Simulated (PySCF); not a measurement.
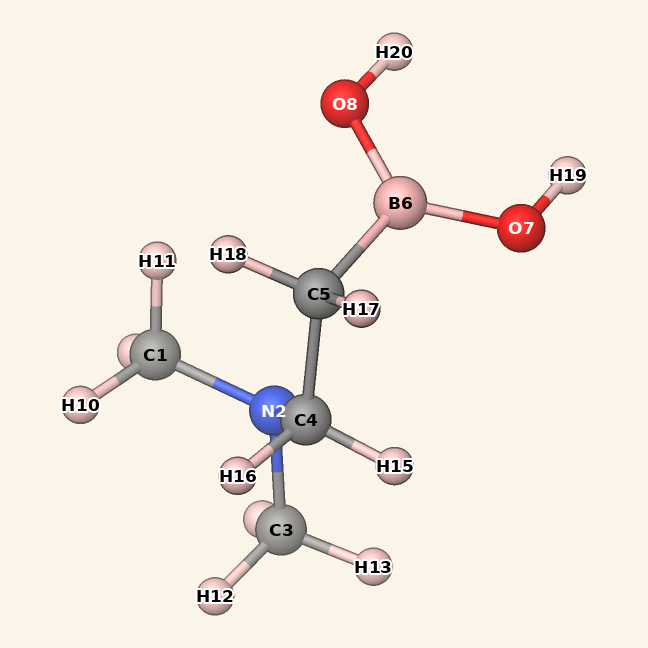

N2 lies behind C4. The molecule seen a little off the C4–N2 bond, C4 in front. Atoms fade into the background with distance from the viewer. The computed structure is the end point of a GFN2-xTB optimisation. No frequency run is at hand to confirm it as a minimum.

> What is the torsion angle C5–C4–N2–C1? The sign is positive where the front bond must turn clockwise to cover the back bond.

−64°, synclinal (gauche).

Timing: a run of the PBE0/pcSseg-1 NMR shielding calculation behind this (20 atoms in its input) took 58 s of wall time on one thread of Intel Xeon Platinum 8488C, with a peak memory of 0.78 GiB. The host was shared with other jobs.
